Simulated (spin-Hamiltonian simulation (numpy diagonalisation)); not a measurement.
# Muon spin polarisation beside ¹H nuclei

Without an applied field, a muon's spin precesses in the fields of nearby nuclear moments. The curve is computed for a muon at rest with two ¹H nuclei at 1.06 Å, 169° apart, and a third at 2.45 Å, averaged over a powder.

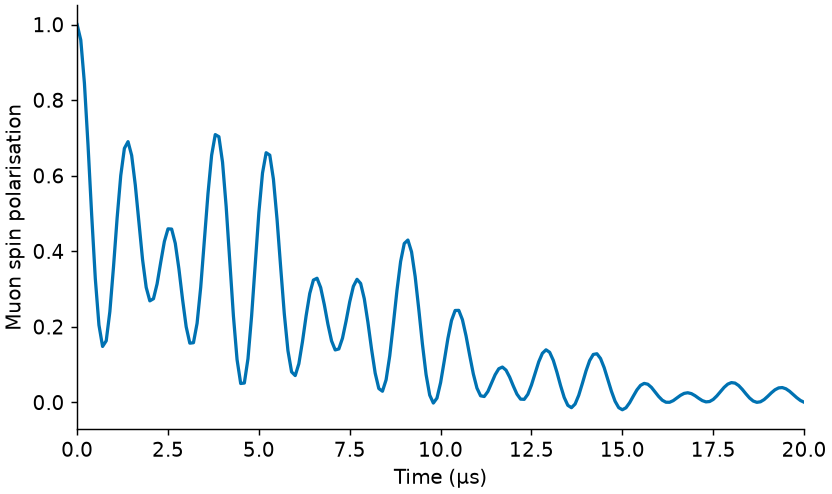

The polarisation first falls to 0.15 at 0.7 µs. The beat pattern contains several frequencies, the strongest near 0.78 MHz. They scale with the dipolar frequency (μ₀/4π) h γ_μ γ_n / r³, 0.323 MHz for the nearest ¹H nuclei, and so with 1/r³: the signal measures the distance to them. The whole curve is multiplied by a slow Gaussian damping (0.1 µs⁻¹) that stands for all other nuclei, so it tends to zero at long times.
